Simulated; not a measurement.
**Single-point calculation of MnSi$_{3}$**

The run: single-point calculation of MnSi$_{3}$ (P6₃/mmc, 8 atoms in the cell). Method and program: DFT, PBE, plane waves, PAW, Ueff = 6 eV on Mn d, spin-polarised.

The structure was made by swapping elements on the sites of another compound; it need not be a known phase. Figures and captions count atoms from 1; the log counts them from 0 in places.

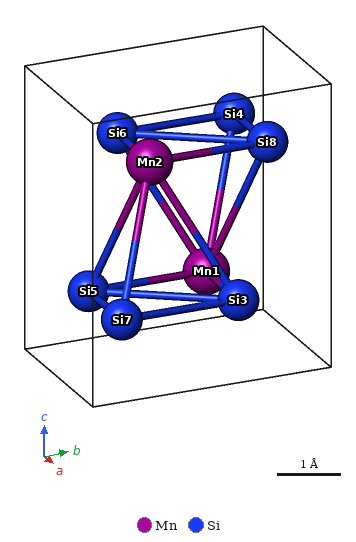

Figure 1. The structure (ball-and-stick view of the cell of the calculation, seen slightly off an axis; atoms are numbered from 1 in the order of the input).

Key numbers

- outcome: converged
- space group (tolerance 0.01 Å): P6₃/mmc (194)
- electrons treated: 54
- free energy: −11603.8218 eV
- Fermi energy: 13.364 eV
- gap on the k-point mesh: none (metallic)
- net moment of the cell: 8.35 μB
- integrated absolute moment: 9.26 μB
- pressure: 18.68 GPa
- largest force (length of the vector): 0.459 eV/Å
- hardware: 1 thread of AMD EPYC (Zen 3), 192 GiB of memory available, shared host
- wall time: 91 s
- peak memory: 1 GiB

Settings chosen away from the usual ones: kpoints.mp_grid.shift set to [0.5, 0.5, 0.5]; kpoints.mp_grid.grid set to [10, 10, 6] (from [12, 12, 8]); hamiltonian.hubbard set to {"sites": [{"species": "Mn", "l": "d", "u_eff": 6.0}], "double_counting": "fll"}. These settings are looser than, or depart from, a standard set-up, so the numbers are not reference values for this system. The electronic state found may not be the lowest one. Warnings of the run: another magnetic order may lie lower; the k-point mesh lowers the symmetry that the run can use.

Input
```yaml
crystal:
  lattice:
    - [5.1721657649, 0.0, 0.0]
    - [-2.5860828825, 4.479226945, 0.0]
    - [0.0, 0.0, 4.6361767623]
  atoms:
    - { symbol: Mn, position: [0.3333333333, 0.6666666667, 0.25], spin: 2.79 }
    - { symbol: Mn, position: [0.6666666667, 0.3333333333, 0.75], spin: 2.79 }
    - { symbol: Si, position: [0.8297881545, 0.659576309, 0.25] }
    - { symbol: Si, position: [0.1702118455, 0.8297881545, 0.75] }
    - { symbol: Si, position: [0.340423691, 0.1702118455, 0.25] }
    - { symbol: Si, position: [0.1702118455, 0.340423691, 0.75] }
    - { symbol: Si, position: [0.8297881545, 0.1702118455, 0.25] }
    - { symbol: Si, position: [0.659576309, 0.8297881545, 0.75] }
basis:
  ecutwfc: 420
kpoints:
  mp_grid: { grid: [10, 10, 6], shift: [0.5, 0.5, 0.5] }
hamiltonian:
  xc: pbe
  hubbard: { sites: [{ species: Mn, l: d, u_eff: 6.0 }], double_counting: fll }
scf:
  occupations: { method: gaussian, width: 0.1 }
output:
  forces: true
  eigenvalues: true
  stress: true
magnetization:
  spin_polarized: true
```

Command:
```bash
dft run input.yaml --threads 1 --pin off --max-ram 2560MiB --backend cpu --events-out ev --progress --plain --runs-dir out
```

The program's output
```
Warning: crystal.symmetry: narrowed to the stabiliser of the k-point mesh — unitary ops 24 → 8; excluded 16 operations that carry a point of the 10×10×6 mesh (shift [0.5, 0.5, 0.5]) off the mesh (the run samples exactly the mesh kpoints.mp_grid names, as under crystal.symmetry.detect: false, and its converged state has the mesh's symmetry, not the crystal's; ε∞, the Born charges and the force constants of a linear response (`dielectric:` by the response, `phonons.method: dfpt`) are averaged over those of the crystal's operations that the state keeps within a tolerance, where `mesh_tensors`, `unaveraged_element` or `gamma_mean_max_change_ev_ang2` stands beside them; a row that `dielectric.field_direction` solves alone is averaged likewise, with nothing beside; a Γ-centred mesh of equal divisions is mapped onto itself by every operation and keeps the whole group, as does a half-shifted one under kpoints.further_shifts: images)
Mn: projections on atomic orbitals take those of the free atom [Ne] 3s2 3p6 3d5 4s2, of charge +0.00 (hamiltonian.pseudopotentials.projection_atoms); the dataset's partial waves leave at most 9.0e-7 of an orbital's norm unspanned inside its sphere
Si: projections on atomic orbitals take those of the free atom [Ne] 3s2 3p2, of charge +0.00 (hamiltonian.pseudopotentials.projection_atoms); the dataset's partial waves leave at most 6.1e-8 of an orbital's norm unspanned inside its sphere
Engine: dft, x86_64-unknown-linux-gnu
Pseudopotentials: kind: paw
Pseudopotential: Mn, paw, valence charge 15, recommended cutoff 420 eV (normal), Mn.paw
Pseudopotential: Si, paw, valence charge 4, recommended cutoff 420 eV (normal), Si.paw
Functional definition: PBE
  parameter kappa = 0.804
  parameter beta = 0.06672455060314922
  exchange = pbe_x(kappa = kappa, mu = beta*pi^2/3)
  correlation = pbe_c(beta = beta)
Crystal: 8 atoms, lattice volume = 107.408 Å³
Basis set: ecut = 420 eV, 2109 PW (Γ), exchange–correlation on 72×72×64 points (8 copies of the dense FFT grid, shifted against one another)
Bands: 38, of which v1, the nominal top of the filled ones, is band 27 counted from 1 (26 counted from 0)
Symmetry: 8 space group operations
k-points: 90 of 600
Non-local potential: Mn, projectors of the file, l = 0: 3, l = 1: 2, l = 2: 3, l = 3: 1
Non-local potential: Si, projectors of the file, l = 0: 2, l = 1: 2, l = 2: 2
PAW form: soft (Blöchl's): semilocal exchange-correlation on the pseudo side does not see the compensation charge
PAW one-centre angular grid: Mn, 590 points (default); XC on 64 Gauss nodes
PAW one-centre angular grid: Si, 110 points (default); XC on 64 Gauss nodes
Initial density: superposition of atomic densities (chi_scale 0.1, normalization cell)
Starting moments: Σ|m| = 5.58 μB on 2 of 8 sites
Initial wavefunctions: pseudopotential atomic-orbital guess
Functional: x = pbe(κ = 0.804, μ = 0.2195149727645171), c = pbe(β = 0.06672455060314922)
iter 1 solved again at ethr=2.98e-3 eV; its pass at ethr=3.10e-3 eV (dr2=1.61e0 eV) is discarded
SCF iter   1: F=—  HF=-11601.484120 eV  |F-HF|=—  |Δ(HF+E_count)|=         —  Δρ=6.65e-2 (↑6.65e-2 ↓4.57e-2)  dr2=1.57e0  dr2_m=2.93e0  M=7.253 μB ∫|m|=7.810 μB  β_m=1.00  ethr=2.98e-3  ⟨swp⟩=1.0  Hψ=38833  notcnv=0
preconditioner: auto → Kerker (q_TF=auto, 2.433 Å⁻¹)  [metal: Δε(μ)=0.003 eV  Ē_g=7.639 eV  σ=0.100 eV  W_gap=0.02  n_scr=26 (ndim 8)  ℏωp=22.1 eV  f_vac=0.000  D(μ)=4.89/eV (n_scr^D=46)]
spin=Collinear: Kerker preconditioning applied to the charge; magnetization (m = ρ↑ − ρ↓) channel mixes plain (no charge-response kernel on spin).
SCF iter   2: F=—  HF=-11601.752444 eV  |F-HF|=—  |Δ(HF+E_count)|=   2.68e-1  Δρ=1.68e-2 (↑1.36e-2 ↓1.68e-2)  dr2=3.75e-1  dr2_m=1.48e-1  M=7.686 μB ∫|m|=8.536 μB  β_m=1.00  ethr=2.90e-3  ⟨swp⟩=3.1  Hψ=13023  notcnv=0  defer=4
SCF iter   3: F=—  HF=-11602.481796 eV  |F-HF|=—  |Δ(HF+E_count)|=   7.29e-1  Δρ=8.74e-3 (↑8.36e-3 ↓8.74e-3)  dr2=1.83e-1  dr2_m=2.87e-2  M=7.897 μB ∫|m|=8.798 μB  β_m=1.00  ethr=6.94e-4  ⟨swp⟩=2.1  Hψ=9721  notcnv=0  defer=472
SCF iter   4: F=—  HF=-11602.993825 eV  |F-HF|=—  |Δ(HF+E_count)|=   5.12e-1  Δρ=5.75e-3 (↑5.75e-3 ↓2.77e-3)  dr2=1.14e-2  dr2_m=1.51e-2  M=8.035 μB ∫|m|=8.939 μB  β_m=1.00  ethr=3.40e-4  ⟨swp⟩=2.1  Hψ=10664  notcnv=0  defer=510
SCF iter   5: F=—  HF=-11603.337333 eV  |F-HF|=—  |Δ(HF+E_count)|=   3.44e-1  Δρ=2.76e-3 (↑2.44e-3 ↓2.76e-3)  dr2=7.76e-3  dr2_m=5.94e-3  M=8.130 μB ∫|m|=9.033 μB  β_m=1.00  ethr=2.11e-5  ⟨swp⟩=2.3  Hψ=12313  notcnv=0  defer=527
SCF iter   6: F=—  HF=-11603.541681 eV  |F-HF|=—  |Δ(HF+E_count)|=   2.04e-1  Δρ=2.53e-3 (↑6.41e-4 ↓2.53e-3)  dr2=8.65e-3  dr2_m=2.17e-3  M=8.192 μB ∫|m|=9.095 μB  β_m=1.00  ethr=1.44e-5  ⟨swp⟩=2.0  Hψ=12101  notcnv=0  defer=547
SCF iter   7: F=—  HF=-11603.662369 eV  |F-HF|=—  |Δ(HF+E_count)|=   1.21e-1  Δρ=1.86e-3 (↑8.57e-4 ↓1.86e-3)  dr2=3.37e-3  dr2_m=1.67e-3  M=8.234 μB ∫|m|=9.135 μB  β_m=0.30  ethr=1.44e-5  ⟨swp⟩=2.1  Hψ=9233  notcnv=0  defer=547
Mixer restart at iter 7: flushing history
spin-set hold released at iteration 7 (site moments contracting): the magnetisation degrees of freedom join the quasi-Newton model from the next iteration; the mixer history was flushed
SCF iter   8: F=—  HF=-11603.736726 eV  |F-HF|=—  |Δ(HF+E_count)|=   7.44e-2  Δρ=2.10e-3 (↑1.80e-3 ↓2.10e-3)  dr2=2.34e-3  dr2_m=3.57e-3  M=8.264 μB ∫|m|=9.164 μB  β_m=0.65  ethr=6.24e-6  ⟨swp⟩=2.0  Hψ=11632  notcnv=0  defer=542
SCF iter   9: F=—  HF=-11603.821891 eV  |F-HF|=—  |Δ(HF+E_count)|=   8.52e-2  Δρ=1.72e-3 (↑4.19e-4 ↓1.72e-3)  dr2=4.09e-3  dr2_m=1.01e-3  M=8.354 μB ∫|m|=9.258 μB  β_m=0.71  ethr=4.34e-6  ⟨swp⟩=2.5  Hψ=12725  notcnv=0  defer=546
SCF iter  10: F=—  HF=-11603.821914 eV  |F-HF|=—  |Δ(HF+E_count)|=   2.26e-5  Δρ=1.05e-3 (↑1.05e-3 ↓2.30e-4)  dr2=6.05e-4  dr2_m=2.92e-4  M=8.352 μB ∫|m|=9.258 μB  β_m=0.69  ethr=4.34e-6  ⟨swp⟩=2.0  Hψ=12161  notcnv=0  defer=566
SCF iter  11: F=—  HF=-11603.821748 eV  |F-HF|=—  |Δ(HF+E_count)|=   1.65e-4  Δρ=9.46e-5 (↑6.47e-5 ↓9.46e-5)  dr2=3.38e-5  dr2_m=1.87e-6  M=8.352 μB ∫|m|=9.259 μB  β_m=0.84  ethr=1.12e-6  ⟨swp⟩=2.0  Hψ=10837  notcnv=0  defer=568
SCF iter  12: F=—  HF=-11603.821750 eV  |F-HF|=—  |Δ(HF+E_count)|=   1.66e-6  Δρ=5.16e-5 (↑2.37e-5 ↓5.16e-5)  dr2=3.12e-6  dr2_m=4.32e-7  M=8.350 μB ∫|m|=9.259 μB  β_m=0.92  ethr=6.27e-8  ⟨swp⟩=2.3  Hψ=9454  notcnv=0  defer=586
SCF iter  13: F=-11603.821750 eV  HF=-11603.821750 eV  |F-HF|=1.11e-8  |Δ(HF+E_count)|=   4.42e-7  Δρ=3.19e-6 (↑3.19e-6 ↓3.08e-6)  dr2=2.99e-8  dr2_m=2.05e-9  M=8.350 μB ∫|m|=9.258 μB  ethr=1.85e-10  ⟨swp⟩=8.6  Hψ=34055  notcnv=0
SCF 1 converged in 13 iterations: F = -11603.821750 eV  dr2 = 2.99e-8
  greatest PAW one-centre occupation: 1.003 electrons in one spin orbital (limit 2), on the Mn atom at site 1 (counted from 0), in its partial waves of l = 1
```

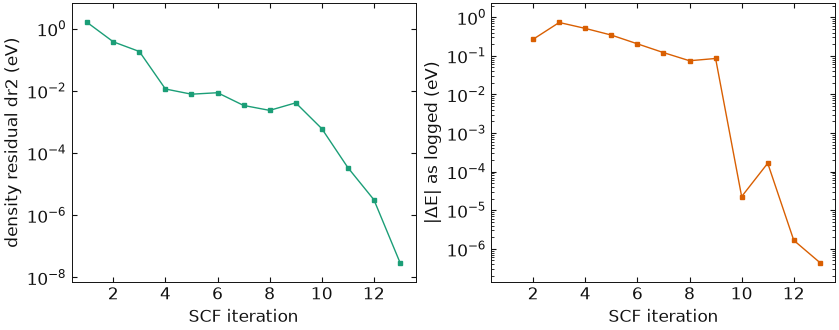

Figure 2. Convergence of the self-consistent field: density residual dr2 and size of the energy change against the SCF iteration. The residual falls almost steadily, with no more than small rises.

```
WARN: an SCF from antiferromagnetic starting moments (-4.17, 4.17, 0.00, 0.00, 0.00, 0.00, 0.00, 0.00 Bohr magnetons, atom by atom) was not made, by what the run has read of turns of its moments that order reads lower: the deck asks for what bars it, or types moments that do (magnetization.spin_polarized, in the input reference, names some of the keys), or the run goes by scf.lower_state_search: light, the default, which as a rule tries one only behind a close that has lost an order of both signs, or on which an open d or half-filled 4f shell of a PAW file has lost a moment that was set nearer to Hund's than to what is left; or, under a Hubbard U, one that names an f shell that the input leaves bare beside given moments, or a larger moment for a shell of low spin that is given one. standard, with a start from the atoms, tries one behind each close (in a relaxation, ahead of its steps or at their end). To set out from that order, type those moments (crystal.atoms[].spin; where shells were raised to Hund's moment, beside crystal.symmetry.detect: false) under scf.lower_state_search: light. The bands of the close that named these starting moments, or of the one ahead of a search that led to it (under cold or Methfessel-Paxton smearing those of the Gaussian ahead of it) read a cost of -63.24 meV for the turn to them, carried on from a small turn (-63.24 by the pairs of d shells alone)
SCF converged after 13 iterations
Magnetization: 8.3498 μB (31.1749 up, 22.8251 down)
Absolute magnetization: 9.2621 μB (∫|ρ↑−ρ↓|, with the PAW one-centre terms)
Spin contamination: 0.9121 ħ² per cell (⟨S²⟩ above its minimum at these occupations)
Per-site moments (μB) at R_I (Å): [(4.117976159411308, 1.066839630031234), (4.117976159411306, 1.0668396300312337), (-0.030850506454521195, 1.0440680764292074), (-0.02601306092280027, 1.0440680764292074), (-0.03085050645451822, 1.0440680764292074), (-0.030850506454520966, 1.0440680764292076), (-0.026013060922800202, 1.0440680764292074), (-0.03085050645451901, 1.0440680764292074)]
Free energy (F): -11603.821750 eV
Harris-Foulkes:  -11603.821750 eV  (|F-HF|=1.11e-8)
Internal energy: -11603.804756 eV  (E = F + TS)
E sigma→0 (E₀):  -11603.813253 eV
Entropy (-TS):   -0.016995 eV (-2.124 meV/atom)
Fermi energy:    13.364406 eV
--- Per-component energies (eV) ---
  E_band       = -411.502997
  E_kinetic    = 862.176182
  E_local      = -5152.176290  (includes V_loc(G=0)·N_el)
  E_nonlocal   = 655.784853
  E_hartree    = 2226.141629
  E_xc         = -566.404866
  E_vxc        = -581.837462  (∫ρ·V_xc dr)
  E_hubbard    = 3.972845  (on-site DFT+U / exact-exchange correction)
  E_vhub       = -24.928705  (the Hubbard potential's part of the band-sum identity)
  E_paw        = -5683.906273  (= ΣΔE_a)
  E_vpaw       = -622.805838  (= ΣTr[D̂ρ^β])
  E_aug_tail   = 0.000022  (compensation charges beyond the density's cutoff)
  E_ewald      = -3949.392857
  E_smearing   = -0.016995  (= −TS)
  E_closure    = -0.000000  (closes the sum)
  Σ components = -11603.821750   (vs F -11603.821750, Δ=0.00e0)
--- Forces (eV/Å), atoms counted from 1 ---
  atom   1  Mn     0.00128319    -0.00074085     0.00000000
  atom   2  Mn    -0.00128319     0.00074085     0.00000000
  atom   3  Si    -0.00524304     0.44558107     0.00000000
  atom   4  Si    -0.39745812     0.22947255     0.00000000
  atom   5  Si    -0.38850604    -0.21824993     0.00000000
  atom   6  Si     0.00524304    -0.44558107     0.00000000
  atom   7  Si     0.39745812    -0.22947255     0.00000000
  atom   8  Si     0.38850604     0.21824993     0.00000000
  max |Σ_I F_I| component: 8.33e-17 eV/Å
--- Stress (GPa, compression-positive) ---
       20.055530       0.033739       0.000000
        0.033739      20.094489       0.000000
        0.000000       0.000000      15.885244
  P = ⅓ Tr σ = 18.6784 GPa (186.784 kbar)
--- Band table (eV; the first three rows and the last of 180) ---
  k-point 0 ↑: bands = ["-68.9513", "-68.9510", "-37.7381", "-37.7380", "-37.7356", "-37.7353", "-37.6777", "-37.6746", "-0.8846", "3.0262", "4.0451", "4.3240", "5.2660", "5.3948", "5.7447", "6.0889", "6.1107", "6.1989", "6.7157", "6.8036", "7.2798", "7.3472", "7.5775", "8.2937", "8.7335", "8.8449", "9.2358", "11.4508", "11.4913", "12.2900", "12.4017", "13.4608", "13.6046", "13.8406", "14.0704", "15.6928", "15.7086", "16.0579"]
  k-point 1 ↑: bands = ["-68.9512", "-68.9510", "-37.7377", "-37.7376", "-37.7359", "-37.7357", "-37.6774", "-37.6751", "-0.5181", "2.2750", "4.2099", "4.4294", "4.9824", "5.1696", "5.9852", "6.0714", "6.2068", "6.2295", "6.8076", "6.8093", "7.3552", "7.4031", "7.6266", "8.3028", "8.6969", "8.7340", "10.2780", "10.5002", "10.7487", "11.2974", "11.5365", "12.4681", "12.6608", "15.6128", "15.7961", "16.8713", "17.1565", "17.9915"]
  k-point 2 ↑: bands = ["-68.9512", "-68.9511", "-37.7371", "-37.7370", "-37.7365", "-37.7363", "-37.6768", "-37.6759", "0.1905", "1.1790", "4.4764", "4.6270", "4.7579", "4.8915", "6.3301", "6.3524", "6.4210", "6.5603", "6.6395", "6.6801", "7.0783", "7.4461", "7.8848", "7.9959", "8.3495", "8.4196", "10.2407", "10.2976", "10.5654", "10.6771", "11.3005", "11.6586", "13.6937", "16.5667", "17.8237", "17.8453", "18.4880", "18.5123"]
  k-point 89 ↓: bands = ["-64.4064", "-64.4064", "-33.2849", "-33.2837", "-33.2827", "-33.2822", "-33.2206", "-33.2201", "1.5638", "2.1672", "2.9380", "3.4266", "5.3984", "6.4181", "6.4802", "7.2457", "10.7681", "11.2337", "11.7211", "12.3340", "12.6739", "12.8719", "13.2735", "13.6923", "13.8292", "14.0134", "14.9089", "15.3625", "15.5857", "15.6856", "16.4109", "16.6374", "16.9137", "17.1550", "17.2056", "17.6163", "17.7947", "17.9345"]
Occupation matrices written to [file]
```
